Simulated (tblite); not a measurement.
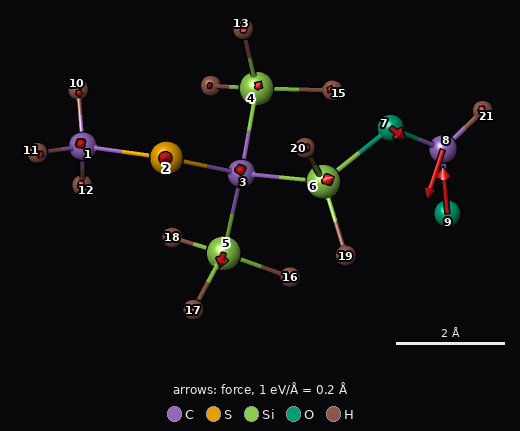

Starting geometry of C3H12O2SSi3 with the computed forces as red arrows. A ball-and-stick model, seen face on.

Computed with GFN2-xTB geometry optimisation, gas phase (tblite). 

Is this structure relaxed? If not, where do the atoms go?

Answer. It isn't relaxed: the largest force vector, on a C atom, is 5.04 eV/Å. The final displacements have little in common with the starting forces (cosine between the two patterns 0.13). The energy falls by 25.2 kcal/mol in 169 geometry steps. The largest move after the best rigid fit is that of an H atom, 1.33 Å. Largest moves by element: H 1.33 Å, O 0.95 Å, C 0.77 Å, Si 0.44 Å, S 0.35 Å. Among the contacts that change: C–Si 1.845 → 1.923 Å, C–O 1.274 → 1.197 Å, C–O 1.365 → 1.301 Å, O–Si 1.736 → 1.681 Å. Bond angles that change, for instance: O–C–H 120.7° → 111.3°, C–Si–H 105.6° → 114.3°, C–S–C 112.8° → 104.3°. Among other motions, groups turn about C–Si by about 35°, C–Si by about 30°, O–Si by about 25°. The run took 8.5 s on 1 thread of Intel(R) Xeon(R) Processor @ 2.50GHz (shared host).
